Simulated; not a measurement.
# B4C3: from a guess to a relaxed structure

Aim: relax a trial structure of B4C3 and see where it ends.

Method: DFT PBE, scalar-relativistic, plane waves, PAW.

### 1 The structure to begin with

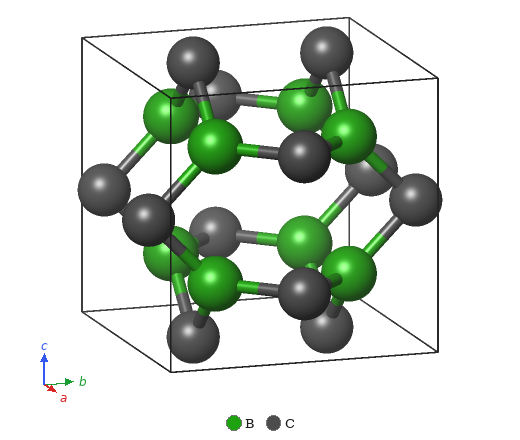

Start, viewed slightly off an axis; boron green, carbon dark grey. Atoms on the faces are drawn again on the opposite ones.

As a file:

```cif
data_structure
_symmetry_space_group_name_H-M 'Pm-3n'
_symmetry_Int_Tables_number 223
_cell_length_a 4.4245
_cell_length_b 4.4245
_cell_length_c 4.4245
_cell_angle_alpha 90.000
_cell_angle_beta 90.000
_cell_angle_gamma 90.000
_cell_volume 86.62
loop_
_atom_site_label
_atom_site_type_symbol
_atom_site_symmetry_multiplicity
_atom_site_Wyckoff_symbol
_atom_site_fract_x
_atom_site_fract_y
_atom_site_fract_z
_atom_site_occupancy
B1 B 8 e 0.25000 0.25000 0.25000 1
C1 C 6 c 0.25000 0.00000 0.50000 1
```

Recipe of the guess: 3-, 4-connected net, the two elements on its two kinds of vertex (Pm-3n, No. 223). Lengths come from tabulated atomic sizes and are only a guess.

### 2 The guess as it stands, on a coarse mesh

input.yaml

```yaml
crystal:
  lattice:
    - [4.42450855, 0.0, 0.0]
    - [0.0, 4.42450855, 0.0]
    - [0.0, 0.0, 4.42450855]
  atoms:
    - { symbol: B, position: [0.25, 0.25, 0.25] }
    - { symbol: B, position: [0.25, 0.75, 0.75] }
    - { symbol: B, position: [0.75, 0.75, 0.25] }
    - { symbol: B, position: [0.75, 0.25, 0.75] }
    - { symbol: B, position: [0.75, 0.75, 0.75] }
    - { symbol: B, position: [0.75, 0.25, 0.25] }
    - { symbol: B, position: [0.25, 0.25, 0.75] }
    - { symbol: B, position: [0.25, 0.75, 0.25] }
    - { symbol: C, position: [0.25, 0.0, 0.5] }
    - { symbol: C, position: [0.5, 0.75, 0.0] }
    - { symbol: C, position: [0.75, 0.0, 0.5] }
    - { symbol: C, position: [0.5, 0.25, 0.0] }
    - { symbol: C, position: [0.0, 0.5, 0.75] }
    - { symbol: C, position: [0.0, 0.5, 0.25] }
basis:
  ecutwfc: 420
kpoints:
  mp_grid: { grid: [4, 4, 4] }
hamiltonian:
  xc: pbe
scf:
  occupations: { method: gaussian, width: 0.1 }
  lower_state_search: "off"
output:
  forces: true
  stress: true
  eigenvalues: true
```

Run with:

```
> dft run input.yaml --threads 1 --pin off --max-ram 2560MiB --backend cpu --events-out ev --progress --plain --runs-dir out
```

Standard output, cut to the lines that bear on the results:

```text
Warning: RAYON_NUM_THREADS=1 ignored (pool sized by the plan → 1); use --threads N
[...]
Pseudopotentials: kind: paw
Pseudopotential: B, paw, valence charge 3, recommended cutoff 420 eV (normal), B.paw
Pseudopotential: C, paw, valence charge 4, recommended cutoff 420 eV (normal), C.paw
Functional definition: PBE
[...]
Crystal: 14 atoms, lattice volume = 86.615 Å³
Basis set: ecut = 420 eV, 1743 PW (Γ), exchange–correlation on 60×60×60 points (8 copies of the dense FFT grid, shifted against one another)
Bands: 38, of which v1, the nominal top of the filled ones, is band 24 counted from 1 (23 counted from 0)
Symmetry: 48 space group operations
Space group: Pm-3n (ITA 223), of the structure as read, at distance tolerance 4.4e-5 Å
[...]
Entropy (-TS):   -0.025397 eV (-1.814 meV/atom)
Fermi energy:    12.943174 eV
[...]
--- Forces (eV/Å), atoms counted from 1 ---
  atom   1  B     -0.00000000    -0.00000000    -0.00000000
  atom   2  B      0.00000000    -0.00000000     0.00000000
  atom   3  B      0.00000000     0.00000000    -0.00000000
  atom   4  B     -0.00000000     0.00000000    -0.00000000
  atom   5  B      0.00000000     0.00000000     0.00000000
  atom   6  B     -0.00000000     0.00000000     0.00000000
  atom   7  B     -0.00000000    -0.00000000     0.00000000
  atom   8  B      0.00000000    -0.00000000     0.00000000
[...]
--- Stress (GPa, compression-positive) ---
       25.114178       0.000000       0.000000
        0.000000      25.114178       0.000000
        0.000000       0.000000      25.114178
  P = ⅓ Tr σ = 25.1142 GPa (251.142 kbar)
--- Band table (eV; the first three rows and the last of 10) ---
[...]
```

Run time: 2.1 s. Hardware: 1 thread of Arm Neoverse V1, shared host; peak memory 0.31 GiB.

From the probe: pressure 25.1 GPa, largest force 0.00 eV/Å, gap on this mesh none (metal). A guess like this is first relaxed loosely on the coarse mesh.

### 3 Spin check on a coarse mesh

input.yaml, as its differences from that of step 2:

```diff
@@ -14,8 +14,8 @@
     - { symbol: B, position: [0.25, 0.75, 0.25] }
-    - { symbol: C, position: [0.25, 0.0, 0.5] }
-    - { symbol: C, position: [0.5, 0.75, 0.0] }
-    - { symbol: C, position: [0.75, 0.0, 0.5] }
-    - { symbol: C, position: [0.5, 0.25, 0.0] }
-    - { symbol: C, position: [0.0, 0.5, 0.75] }
-    - { symbol: C, position: [0.0, 0.5, 0.25] }
+    - { symbol: C, position: [0.25, 0.0, 0.5], spin: 1.0 }
+    - { symbol: C, position: [0.5, 0.75, 0.0], spin: 1.0 }
+    - { symbol: C, position: [0.75, 0.0, 0.5], spin: 1.0 }
+    - { symbol: C, position: [0.5, 0.25, 0.0], spin: 1.0 }
+    - { symbol: C, position: [0.0, 0.5, 0.75], spin: 1.0 }
+    - { symbol: C, position: [0.0, 0.5, 0.25], spin: 1.0 }
 basis:
@@ -33 +33,4 @@
   eigenvalues: true
+  populations: true
+magnetization:
+  spin_polarized: true
```

Run with:

```
> dft run input.yaml --threads 1 --pin off --max-ram 2560MiB --backend cpu --events-out ev --progress --plain --runs-dir out
```

Standard output, cut to the lines that bear on the results:

```text
[...]
SCF converged after 14 iterations
Magnetization: 0.0000 μB (24.0000 up, 24.0000 down)
Absolute magnetization: 0.0000 μB (∫|ρ↑−ρ↓|, with the PAW one-centre terms)
Spin contamination: 0.0000 ħ² per cell (⟨S²⟩ above its minimum at these occupations)
[...]
Free energy (F): -2737.872204 eV
[...]
E sigma→0 (E₀):  -2737.859505 eV
Entropy (-TS):   -0.025397 eV (-1.814 meV/atom)
Fermi energy:    12.943181 eV
[...]
     1      B      2.7392     0.0000
     2      B      2.7392     0.0000
     3      B      2.7392     0.0000
     4      B      2.7392     0.0000
     5      B      2.7392     0.0000
     6      B      2.7392     0.0000
     7      B      2.7392     0.0000
     8      C      4.2935     0.0000
     9      C      4.2935     0.0000
    10      C      4.2935     0.0000
    11      C      4.2935     0.0000
    12      C      4.2935     0.0000
    13      C      4.2935     0.0000
  spilling = 0.006777 (of n_electrons = 48.000000)
```

It took 9 s on 1 thread of Arm Neoverse V1, shared host; peak memory 0.34 GiB.

Per atom:

| atom | Löwdin electrons |
| --- | --- |
| B1 | 2.74 |
| B2 | 2.74 |
| B3 | 2.74 |
| B4 | 2.74 |
| B5 | 2.74 |
| B6 | 2.74 |
| B7 | 2.74 |
| B8 | 2.74 |
| C9 | 4.29 |
| C10 | 4.29 |
| C11 | 4.29 |
| C12 | 4.29 |
| C13 | 4.29 |
| C14 | 4.29 |

The Löwdin counts miss 0.32 of the 48 electrons, which the atomic orbitals do not span, so they are no charges.

The same cell is solved with trial moments on C. The largest site moment that stays is 0.00 μB and the cell's total 0.00 μB. The workflow keeps spin only above 0.25 μB on a site, so the next run goes without spin.

[end of part 1 of 3]
